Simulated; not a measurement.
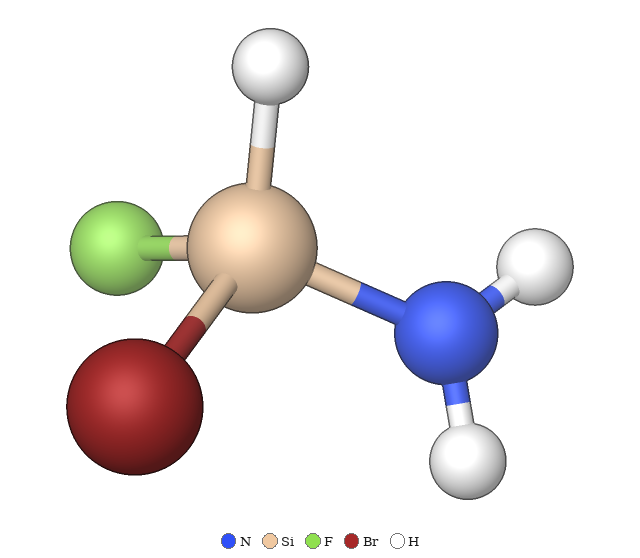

The picture shows the input geometry.

Input:

```yaml
crystal:
  periodic: [false, false, false]
  atoms:
    - {symbol: N, position_ang: [-0.318593, 0.996645, -0.225598]}
    - {symbol: Si, position_ang: [0.333162, -0.522350, 0.102573]}
    - {symbol: F, position_ang: [0.415299, -0.888901, 1.651565]}
    - {symbol: Br, position_ang: [-0.985555, -2.040408, -0.804180]}
    - {symbol: H, position_ang: [-1.310058, 1.166241, -0.241685]}
    - {symbol: H, position_ang: [0.219697, 1.839578, -0.111843]}
    - {symbol: H, position_ang: [1.707249, -0.618805, -0.416433]}
basis:
  gaussian: {orbitals: "6-31G*"}
hamiltonian: {xc: {name: PBE}}
correlation: {method: rpa}
md: {timestep: 1 fs, n_steps: 30, ensemble: nve, temperature: 500, initial_velocities: maxwell_boltzmann, seed: 68}
```

Command:

```sh
dft run in.yaml --threads 2 --pin off --events-out ev --progress --plain --max-ram 22528MiB --backend cpu
```

Result:

```
Error: forces are implemented only for Hartree–Fock and Kohn–Sham states of molecules, for MP2, coupled cluster and FCI on these and for active spaces without a correction or with SC-NEVPT2: ask for no forces
```

The input was rejected before any iteration.

The run behind this (7 atoms in its input) lasted 0.05 s of wall time on 2 threads of AMD EPYC 7R13. The host was shared, so the time is rough. The program was a development build.
